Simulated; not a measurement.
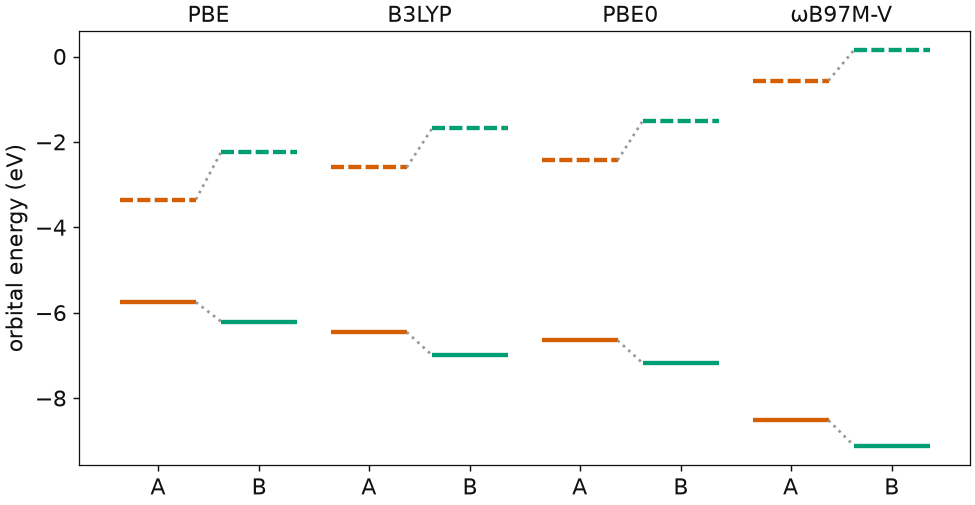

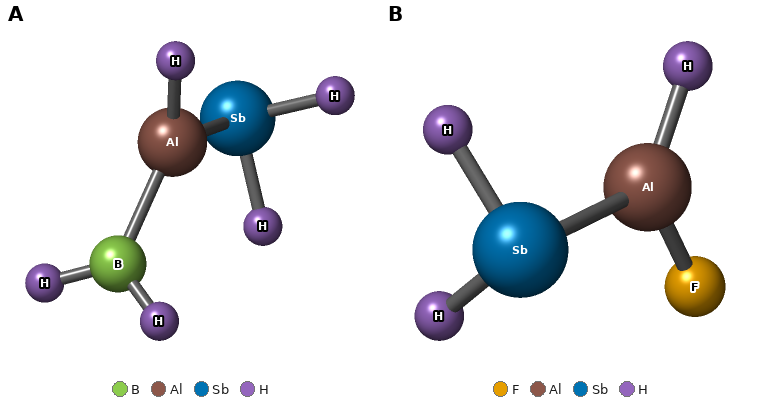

One change: A, AlBSbH₅ (SMILES [BH2][AlH][SbH2]), becomes B, AlSbH₃F (SMILES [F][AlH][SbH2]). BH₂ on Al is replaced by F. HOMO (solid) and LUMO (dashed) computed in def2-TZVPP at PBE0-D4/def2-TZVP geometries, both minima by their frequencies, gas phase. Empty levels above zero depend strongly on the basis.

**What does the change do to HOMO and LUMO?**

PBE: the HOMO falls by 0.45 eV, the LUMO rises by 1.12 eV, and the separation goes from 2.40 to 3.97 eV. B3LYP: the HOMO falls by 0.54 eV, the LUMO rises by 0.91 eV, and the separation goes from 3.86 to 5.31 eV. PBE0: the HOMO falls by 0.54 eV, the LUMO rises by 0.93 eV, and the separation goes from 4.22 to 5.69 eV. ωB97M-V: the HOMO falls by 0.59 eV, the LUMO rises by 0.71 eV, and the separation goes from 7.96 to 9.26 eV.

**Do the functionals agree on the effect?**

They agree on the direction for both levels; the HOMO shift lies between −0.59 and −0.45 eV and the LUMO shift between 0.71 and 1.12 eV, while the separations themselves differ by up to 5.6 eV between functionals.

Note: core potentials past krypton; spin-orbit coupling is left out, and with Sb it can shift these values.
